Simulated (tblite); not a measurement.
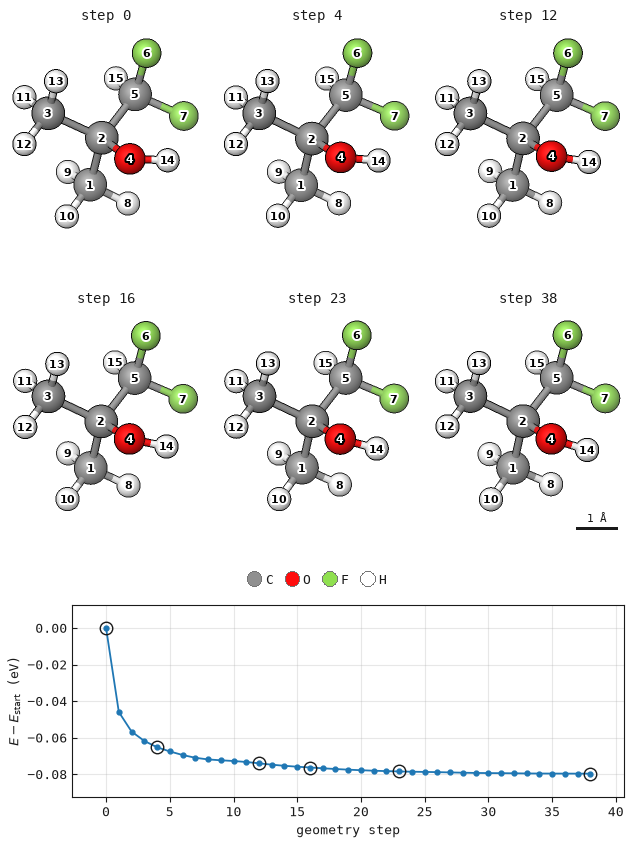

Frames of a relaxation of C4H8F2O, marked on the history of the run. The picture is a ball-and-stick view, seen at a tilt.

These are results of GFN2-xTB geometry optimisation, gas phase (tblite), not measurements. 

**Describe the path.**

H14 moves most after the best rigid fit: 0.18 Å. Largest moves by element: H 0.18 Å, O 0.08 Å, F 0.05 Å, C 0.03 Å. Near-neighbour distances that change, for instance: C2–O4 1.437 → 1.407 Å, C2–C3 1.548 → 1.527 Å, C1–C2 1.521 → 1.534 Å, C1–H10 1.096 → 1.086 Å. Among the angles between lasting bonds that change: C1–C2–O4 107.6° → 111.1°, C2–C1–H10 111.9° → 109.0°, H8–C1–H10 106.3° → 108.7°. Over 38 geometry steps the energy falls by 0.080 eV. Cost: 0.49 s on 1 thread of Intel(R) Xeon(R) Processor @ 2.50GHz, with other jobs on the host. From step 0 to 4: O4 moves most (0.04 Å), energy −0.065 eV. From step 4 to 12: O and H atoms move most (0.04 Å), energy −0.009 eV. From step 12 to 16: H14 moves most (0.04 Å), energy −0.002 eV. From step 16 to 23: H14 moves most (0.05 Å), energy −0.002 eV. From step 23 to 38: H14 moves most (0.04 Å), energy −0.001 eV.

| step | E − E(0), eV |
| --- | --- |
| 0 | 0.0000 |
| 1 | -0.0459 |
| 2 | -0.0566 |
| 3 | -0.0617 |
| 4 | -0.0652 |
| 5 | -0.0675 |
| 6 | -0.0694 |
| 7 | -0.0709 |
| 8 | -0.0718 |
| 9 | -0.0723 |
| 10 | -0.0727 |
| 11 | -0.0732 |
| 13 | -0.0747 |
| 14 | -0.0753 |
| 16 | -0.0763 |
| 17 | -0.0767 |
| 19 | -0.0774 |
| 20 | -0.0777 |
| 22 | -0.0782 |
| 23 | -0.0784 |
| 25 | -0.0787 |
| 26 | -0.0788 |
| 28 | -0.0791 |
| 29 | -0.0792 |
| 31 | -0.0794 |
| 32 | -0.0794 |
| 34 | -0.0796 |
| 35 | -0.0796 |
| 37 | -0.0796 |
| 38 | -0.0796 |
